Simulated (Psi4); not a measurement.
**Property calculation, with input and output: SnHCl3O**

System: SnHCl3O, SMILES [OH][Sn]([Cl])([Cl])[Cl].
Method: PBE0/def2-QZVPPD, RKS, core potentials def2 (Psi4 1.11).

The geometry comes from this level: PBE0-D4/def2-TZVP.

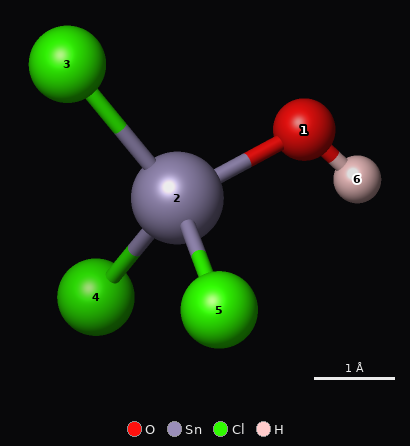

**Figure 1.** The structure as given in the input (ball-and-stick view, seen at a tilt; atoms are numbered from 1 in the order of the input). Sticks mark near contacts.

## The input (run.py)
```python
import psi4

psi4.set_memory(1600000000)
psi4.set_num_threads(1)
psi4.core.set_output_file('output.dat', False)

mol = psi4.geometry("""
0 1
O     -1.27424233     0.90234422     2.57683054
Sn     0.47602201    -0.37983495    -0.35885899
Cl     3.64943909    -2.89071405     1.12495396
Cl    -2.22118409    -2.66697048    -2.87143885
Cl     2.08814737     2.88353309    -2.71969384
H     -2.63824664     2.03051072     2.16109080
units au
symmetry c1
""")

psi4.set_options(dict(puream=True, scf_type='df', dft_radial_points=99, dft_spherical_points=590))

E, wfn = psi4.energy("pbe0/def2-QZVPPD", molecule=mol, return_wfn=True)
psi4.oeprop(wfn, "DIPOLE", "QUADRUPOLE", "MULLIKEN_CHARGES", "LOWDIN_CHARGES")
print(f'pbe0/def2-QZVPPD energy: {E:.10f} Eh')
```

Launch command:
```bash
python run.py
```

## What the program printed
```
=> Loading Basis Set <=

    Name: DEF2-QZVPPD
    Role: ORBITAL
    Keyword: BASIS

    !!!  WARNING: ECP capability is in beta. Please check occupations closely.  !!!

         ---------------------------------------------------------
                                   SCF
                              RKS Reference
                        1 Threads,   1525 MiB Core
         ---------------------------------------------------------

  ==> Geometry <==

    Molecular point group: c1
    Full point group: C1

    Geometry (in Bohr), charge = 0, multiplicity = 1:

       Center              X                  Y                   Z               Mass
    ------------   -----------------  -----------------  -----------------  -----------------
         O           -1.923509861234     1.409250370321     3.221179314099    15.994914619570
         SN          -0.173245521234     0.127071200321     0.285489784099   119.902201630000
         CL           3.000171558766    -2.383807899679     1.769302734099    34.968852682000
         CL          -2.870451621234    -2.160064329679    -2.227090075901    34.968852682000
         CL           1.438879838766     3.390439240321    -2.075345065901    34.968852682000
         H           -3.287514171234     2.537416870321     2.805439574099     1.007825032230

  Running in c1 symmetry.

  Rotational constants: A =      0.04714  B =      0.04608  C =      0.03427 [cm^-1]
  Rotational constants: A =   1413.11096  B =   1381.42256  C =   1027.30558 [MHz]
  Nuclear repulsion =  508.647711443003288

  Charge       = 0
  Multiplicity = 1
  Electrons    = 82
  Nalpha       = 41
  Nbeta        = 41

  ==> Algorithm <==

  SCF Algorithm Type is DF.
  DIIS enabled.
  MOM disabled.
  Fractional occupation disabled.
  Guess Type is SAD.
  Energy threshold   = 1.00e-06
  Density threshold  = 1.00e-06
  Integral threshold = 1.00e-12

  ==> Primary Basis <==

  Basis Set: DEF2-QZVPPD
    Blend: DEF2-QZVPPD
    Number of shells: 130
    Number of basis functions: 424
    Number of Cartesian functions: 519
    Spherical Harmonics?: true
    Max angular momentum: 4

  Core potential: DEF2-QZVPPD
    Number of shells: 4
    Number of ECP primitives: 18
    Number of ECP core electrons: 28
    Max angular momentum: 3

  ==> DFT Potential <==

   => LibXC <=

    Version 7.1.2

   => Composite Functional: PBE0 <=

    PBE0 Hyb-GGA Exchange-Correlation Functional

    Deriv               =              1
    GGA                 =           TRUE
    Meta                =          FALSE

    Exchange Hybrid     =           TRUE
    MP2 Hybrid          =          FALSE

   => Exchange Functionals <=

    0.7500   Perdew, Burke & Ernzerhof

   => Exact (HF) Exchange <=

    0.2500               HF

   => Correlation Functionals <=

    1.0000   Perdew, Burke & Ernzerhof

   => LibXC Density Thresholds  <==

    XC_HYB_GGA_XC_PBEH:  1.00E-15

   => Molecular Quadrature <=

    Radial Scheme          =       TREUTLER
    Pruning Scheme         =           NONE
    Nuclear Scheme         =       TREUTLER

    Blocking Scheme        =         OCTREE
    BS radius alpha        =              1
    Pruning alpha          =              1
    Radial Points          =             99
    Spherical Points       =            590
    Total Points           =         336638
    Total Blocks           =           2569
    Max Points             =            256
    Max Functions          =            373
    Weights Tolerance      =       1.00E-15

   => Loading Basis Set <=

    Name: (DEF2-QZVPPD AUX)
    Role: JKFIT
    Keyword: DF_BASIS_SCF

  ==> Integral Setup <==

  DFHelper Memory: AOs need 0.902 GiB; user supplied 0.902 GiB.
  SCF_SUBTYPE=INCORE selected. In-core MEM_DF algorithm will be used.
  Using in-core AOs.

  ==> MemDFJK: Density-Fitted J/K Matrices <==

    J tasked:                   Yes
    K tasked:                   Yes
    wK tasked:                   No
    Memory [MiB]:               924
    Algorithm:                 Core
    Schwarz Cutoff:           1E-12
    Mask sparsity (%):       8.6063
    Fitting Condition:        1E-10

   => Auxiliary Basis Set <=

  Basis Set: (DEF2-QZVPPD AUX)
    Blend: DEF2-UNIVERSAL-JKFIT
    Number of shells: 191
    Number of basis functions: 697
    Number of Cartesian functions: 887
    Spherical Harmonics?: true
    Max angular momentum: 5

  Cached 8.4% of DFT collocation blocks in 0.213 [GiB].

  Minimum eigenvalue in the overlap matrix is 5.6608659491E-05.
  Reciprocal condition number of the overlap matrix is 5.4796583528E-06.
    Using symmetric orthogonalization.

  ==> Pre-Iterations <==

  SCF Guess: Superposition of Atomic Densities via on-the-fly atomic UHF (no occupation information).

   -------------------------
    Irrep   Nso     Nmo
   -------------------------
     A        424     424
   -------------------------
    Total     424     424
   -------------------------

  ==> Iterations <==

                           Total Energy        Delta E     RMS |[F,P]|

   @DF-RKS iter SAD: -1669.06108384824256   -1.66906e+03   0.00000e+00
   @DF-RKS iter   1: -1669.89193984957296   -8.30856e-01   2.88127e-03 DIIS/ADIIS
   @DF-RKS iter   2: -1668.44649070981563    1.44545e+00   4.97128e-03 DIIS/ADIIS
   @DF-RKS iter   3: -1670.40432693363346   -1.95784e+00   1.08302e-03 DIIS/ADIIS
   @DF-RKS iter   4: -1670.47245509290883   -6.81282e-02   4.33318e-04 DIIS/ADIIS
   @DF-RKS iter   5: -1670.48280824442554   -1.03532e-02   1.30813e-04 DIIS/ADIIS
   @DF-RKS iter   6: -1670.48410319188247   -1.29495e-03   2.84541e-05 DIIS
   @DF-RKS iter   7: -1670.48415966192101   -5.64700e-05   4.32267e-06 DIIS
   @DF-RKS iter   8: -1670.48416072463442   -1.06271e-06   1.19220e-06 DIIS
   @DF-RKS iter   9: -1670.48416081469759   -9.00632e-08   3.83450e-07 DIIS
  Energy and wave function converged.

  ==> Post-Iterations <==

   Electrons on quadrature grid:
      Ntotal   =   82.0000006794 ; deviation = 6.794e-07

    Orbital Energies [Eh]
    ---------------------

    Doubly Occupied:

       1A   -101.732357     2A   -101.730264     3A   -101.730130
       4A    -19.241545     5A     -9.554481     6A     -9.552423
       7A     -9.552289     8A     -7.287550     9A     -7.285336
      10A     -7.285206    11A     -7.281538    12A     -7.281521
      13A     -7.279597    14A     -7.279501    15A     -7.279461
      16A     -7.279365    17A     -5.227402    18A     -3.561563
      19A     -3.561282    20A     -3.558875    21A     -1.145000
      22A     -1.132186    23A     -1.131974    24A     -1.124168
      25A     -1.123702    26A     -1.024535    27A     -0.871536
      28A     -0.849316    29A     -0.847457    30A     -0.573217
      31A     -0.500402    32A     -0.430246    33A     -0.429283
      34A     -0.403851    35A     -0.371238    36A     -0.369013
      37A     -0.364668    38A     -0.364193    39A     -0.359687
      40A     -0.356031    41A     -0.354676

    Virtual:

      42A     -0.105228    43A     -0.017610    44A      0.002502
      45A      0.003986    46A      0.007292    47A      0.029251
      48A      0.033978    49A      0.035528    50A      0.042269
      51A      0.046424    52A      0.046654    53A      0.050864
      54A      0.052483    55A      0.061944    56A      0.079324
      57A      0.081397    58A      0.087696    59A      0.092736
      60A      0.093952    61A      0.098120    62A      0.125057
      63A      0.129334    64A      0.133496    65A      0.138926
      66A      0.143244    67A      0.144139    68A      0.161310
      69A      0.161900    70A      0.163313    71A      0.167541
      72A      0.172283    73A      0.183158    74A      0.196582
      75A      0.202970    76A      0.205403    77A      0.206897
      78A      0.212281    79A      0.217675    80A      0.219515
      81A      0.224275    82A      0.230295    83A      0.235691
      84A      0.244219    85A      0.254628    86A      0.269240
      87A      0.271982    88A      0.282279    89A      0.291614
      90A      0.301921    91A      0.304198    92A      0.311059
      93A      0.326776    94A      0.336058    95A      0.361103
      96A      0.380836    97A      0.383145    98A      0.389467
      99A      0.391826   100A      0.421237   101A      0.428831
     102A      0.430869   103A      0.437243   104A      0.440875
     105A      0.444675   106A      0.455099   107A      0.458111
     108A      0.460245   109A      0.467748   110A      0.471061
     111A      0.481391   112A      0.483654   113A      0.484085
     114A      0.485664   115A      0.498462   116A      0.501441
     117A      0.512070   118A      0.518612   119A      0.521659
     120A      0.544149   121A      0.546229   122A      0.550124
     123A      0.574094   124A      0.582577   125A      0.601690
     126A      0.611309   127A      0.623565   128A      0.651166
     129A      0.687871   130A      0.698994   131A      0.699788
     132A      0.720053   133A      0.728951   134A      0.738073
     135A      0.740122   136A      0.750895   137A      0.756363
     138A      0.761747   139A      0.772222   140A      0.781260
     141A      0.799316   142A      0.842224   143A      0.871450
     144A      0.879748   145A      0.912892   146A      0.983971
     147A      1.013898   148A      1.017586   149A      1.024547
     150A      1.078441   151A      1.098715   152A      1.129179
     153A      1.130997   154A      1.142495   155A      1.171474
     156A      1.234320   157A      1.237815   158A      1.243821
     159A      1.253836   160A      1.260075   161A      1.265059
     162A      1.265171   163A      1.277111   164A      1.283618
     165A      1.288824   166A      1.301831   167A      1.302646
     168A      1.305693   169A      1.308957   170A      1.311020
     171A      1.335328   172A      1.343421   173A      1.344737
     174A      1.345521   175A      1.349180   176A      1.357680
     177A      1.359038   178A      1.361339   179A      1.361767
     180A      1.362018   181A      1.367354   182A      1.371441
     183A      1.379034   184A      1.390142   185A      1.393076
     186A      1.400974   187A      1.430265   188A      1.433354
     189A      1.445319   190A      1.461622   191A      1.474678
     192A      1.475937   193A      1.507530   194A      1.523333
     195A      1.527313   196A      1.584309   197A      1.587493
     198A      1.599126   199A      1.631738   200A      1.638371
     201A      1.647445   202A      1.653120   203A      1.668563
     204A      1.684107   205A      1.709561   206A      1.722526
     207A      1.778509   208A      1.825356   209A      1.850851
     210A      1.863438   211A      1.865862   212A      1.897427
     213A      1.949015   214A      2.019894   215A      2.030351
     216A      2.048355   217A      2.071177   218A      2.107441
     219A      2.110188   220A      2.162210   221A      2.189954
     222A      2.193292   223A      2.194021   224A      2.237729
     225A      2.259255   226A      2.290842   227A      2.310336
     228A      2.352602   229A      2.399348   230A      2.401896
     231A      2.437087   232A      2.520999   233A      2.574768
     234A      2.651729   235A      2.663700   236A      2.708501
     237A      2.721249   238A      2.763646   239A      2.792648
     240A      2.869743   241A      2.903500   242A      2.922298
     243A      3.009578   244A      3.123798   245A      3.124071
     246A      3.141427   247A      3.198026   248A      3.348854
     249A      3.375087   250A      3.382752   251A      3.390312
     252A      3.395549   253A      3.407473   254A      3.413277
     255A      3.415070   256A      3.453976   257A      3.454787
     258A      3.463466   259A      3.472261   260A      3.473193
     261A      3.488686   262A      3.512401   263A      3.567596
     264A      3.573495   265A      3.573581   266A      3.579666
     267A      3.579974   268A      3.581795   269A      3.581958
     270A      3.582243   271A      3.582987   272A      3.586964
     273A      3.587816   274A      3.590495   275A      3.590830
     276A      3.603134   277A      3.623192   278A      3.626027
     279A      3.626929   280A      3.631543   281A      3.665033
     282A      3.672125   283A      3.674053   284A      3.726247
     285A      3.748081   286A      3.751161   287A      3.772879
     288A      3.808540   289A      3.838855   290A      3.854677
     291A      3.856209   292A      3.901150   293A      3.907435
     294A      3.913996   295A      3.917436   296A      3.919435
     297A      3.935305   298A      3.943367   299A      3.954371
     300A      3.960685   301A      3.968509   302A      3.975533
     303A      4.021193   304A      4.027941   305A      4.039960
     306A      4.042871   307A      4.045162   308A      4.078269
     309A      4.080376   310A      4.084431   311A      4.089858
     312A      4.108268   313A      4.128211   314A      4.159391
     315A      4.208542   316A      4.232691   317A      4.241213
     318A      4.306015   319A      4.352366   320A      4.383085
     321A      4.441821   322A      4.496266   323A      4.505256
     324A      4.510732   325A      4.513051   326A      4.527981
     327A      4.530371   328A      4.637771   329A      4.737605
     330A      4.867426   331A      5.028009   332A      5.031737
     333A      5.194412   334A      5.335917   335A      5.545999
     336A      5.825092   337A      5.831149   338A      5.941148
     339A      6.536602   340A      6.581701   341A      7.295144
     342A      7.338075   343A      7.446182   344A      7.565954
     345A      7.742361   346A      7.865424   347A      7.916112
     348A      7.998524   349A      8.544622   350A      8.567610
     351A      8.639235   352A      8.677064   353A      8.701933
     354A      8.714107   355A      8.870880   356A      8.884734
     357A      9.014466   358A      9.070352   359A      9.228463
     360A      9.310392   361A      9.324886   362A      9.343881
     363A      9.353198   364A      9.356941   365A      9.660537
     366A     10.148308   367A     10.161084   368A     10.452167
     369A     10.743102   370A     10.743472   371A     10.749798
     372A     10.760404   373A     10.762382   374A     10.768714
     375A     10.795498   376A     10.800583   377A     10.803338
     378A     10.804368   379A     10.823660   380A     10.838284
     381A     10.848430   382A     10.908755   383A     10.937323
     384A     10.942209   385A     10.996406   386A     11.133475
     387A     11.193751   388A     11.284395   389A     11.325669
     390A     11.514805   391A     11.746704   392A     11.887991
     393A     12.266877   394A     12.327192   395A     12.547646
     396A     12.979217   397A     13.842505   398A     13.903953
     399A     13.941638   400A     16.733220   401A     28.831109
     402A     28.941368   403A     28.971669   404A     34.711220
     405A     34.721439   406A     34.751258   407A     41.806374
     408A     41.809400   409A     41.809914   410A     41.815016
     411A     41.815303   412A     41.816636   413A     41.861232
     414A     41.861982   415A     41.877229   416A     48.092435
     417A     73.304152   418A     98.399273   419A     98.503587
     420A     98.531641   421A    253.298578   422A    525.778399
     423A    525.954498   424A    526.001957

    Final Occupation by Irrep:
              A
    DOCC [    41 ]
    NA   [    41 ]
    NB   [    41 ]

  @DF-RKS Final Energy: -1670.48416081469759

   => Energetics <=

    Nuclear Repulsion Energy =            508.6477114430032884
    One-Electron Energy =               -3401.4533988893790593
    Two-Electron Energy =                1306.6041307986833999
    DFT Exchange-Correlation Energy =     -84.2826041670050046
    Empirical Dispersion Energy =           0.0000000000000000
    VV10 Nonlocal Energy =                  0.0000000000000000
    Total Energy =                      -1670.4841608146975886

Computation Completed

Properties will be evaluated at   0.000000,   0.000000,   0.000000 [a0]

Properties computed using the SCF density matrix

 Multipole Moments:

 ------------------------------------------------------------------------------------
     Multipole            Electronic (a.u.)      Nuclear  (a.u.)        Total (a.u.)
 ------------------------------------------------------------------------------------

 L = 1.  Multiply by 2.5417464519 to convert [e a0] to [Debye]
 Dipole X            :         -4.5802067            4.1792017           -0.4010051
 Dipole Y            :          3.3293924           -3.0013746            0.3280178
 Dipole Z            :          8.1868266           -8.2076016           -0.0207750
 Magnitude           :                                                    0.5184904

 ------------------------------------------------------------------------------------

	total time  =         55 seconds =       0.92 minutes

Properties will be evaluated at   0.000000,   0.000000,   0.000000 [a0]
OEProp: No title given, name of density matrix used for the following properties is 'SCF density'

 Multipole Moments:

 ------------------------------------------------------------------------------------
     Multipole            Electronic (a.u.)      Nuclear  (a.u.)        Total (a.u.)
 ------------------------------------------------------------------------------------

 L = 1.  Multiply by 2.5417464519 to convert [e a0] to [Debye]
 Dipole X            :         -4.5802067            4.1792017           -0.4010051
 Dipole Y            :          3.3293924           -3.0013746            0.3280178
 Dipole Z            :          8.1868266           -8.2076016           -0.0207750
 Magnitude           :                                                    0.5184904

 L = 2.  Multiply by 1.3450342976 to convert [e a0^2] to [Debye ang]
 Quadrupole XX       :       -418.6603246          369.3524295          -49.3078951
 Quadrupole XY       :        -38.5330740           36.2465876           -2.2864864
 Quadrupole XZ       :        -89.0278724           88.2726961           -0.7551762
 Quadrupole YY       :       -444.3933475          394.0210495          -50.3722979
 Quadrupole YZ       :         65.9716084          -65.3047125            0.6668959
 Quadrupole ZZ       :       -356.8084970          303.4276895          -53.3808075
 Traceless XX        :        -12.0396016           13.7520400            1.7124384
 Traceless YY        :        -37.7726244           38.4206600            0.6480356
 Traceless ZZ        :         49.8122260          -52.1727000           -2.3604740

 ------------------------------------------------------------------------------------
  Mulliken Charges: (a.u.)
   Center  Symbol    Alpha    Beta     Spin     Total
       1     O     4.31282  4.31282  0.00000 -0.62563
       2    SN    10.28835 10.28835  0.00000  1.42330
       3    CL     8.66931  8.66931  0.00000 -0.33862
       4    CL     8.67268  8.67268  0.00000 -0.34536
       5    CL     8.67285  8.67285  0.00000 -0.34570
       6     H     0.38400  0.38400  0.00000  0.23201

   Total alpha = 41.00000, Total beta = 41.00000, Total charge =  0.00000

  Lowdin Charges: (a.u.)
   Center  Symbol    Alpha    Beta     Spin     Total
       1     O     3.85457  3.85457  0.00000  0.29086
       2    SN    11.25947 11.25947  0.00000 -0.51894
       3    CL     8.37092  8.37092  0.00000  0.25817
       4    CL     8.38506  8.38506  0.00000  0.22989
       5    CL     8.38513  8.38513  0.00000  0.22973
       6     H     0.74485  0.74485  0.00000 -0.48970

  Total alpha = 41.00000, Total beta = 41.00000, Total charge =  0.00000
```

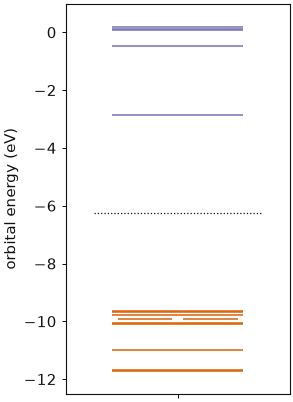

**Figure 2.** Orbital energies near the frontier; the dotted line parts filled from empty levels, and levels within 0.02 eV of each other stand side by side. Highest filled −9.65 eV, lowest empty −2.86 eV, 6.79 eV apart.

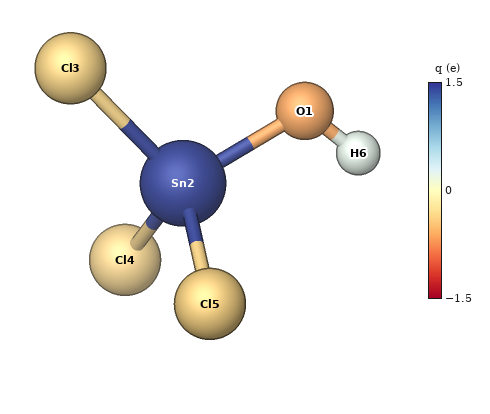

**Figure 3.** Mulliken charges, as the colour of each atom (ball-and-stick view, seen at a tilt; atoms are numbered from 1 in the order of the input; Mulliken charges depend strongly on the basis). By element: O −0.63, Sn +1.42, Cl −0.35 to −0.34 and H +0.23 e.

## Results in brief

| quantity | value |
| --- | --- |
| outcome | converged |
| total energy | −1670.484161 hartree |
| basis functions | 424 |
| HOMO | −9.65 eV |
| LUMO | −2.86 eV |
| dipole moment | 1.32 D |
| hardware | 1 thread of AMD EPYC (Zen 5), 16 GiB of memory available, shared host |
| wall time | 56 s |
| peak memory | 1.4 GiB |
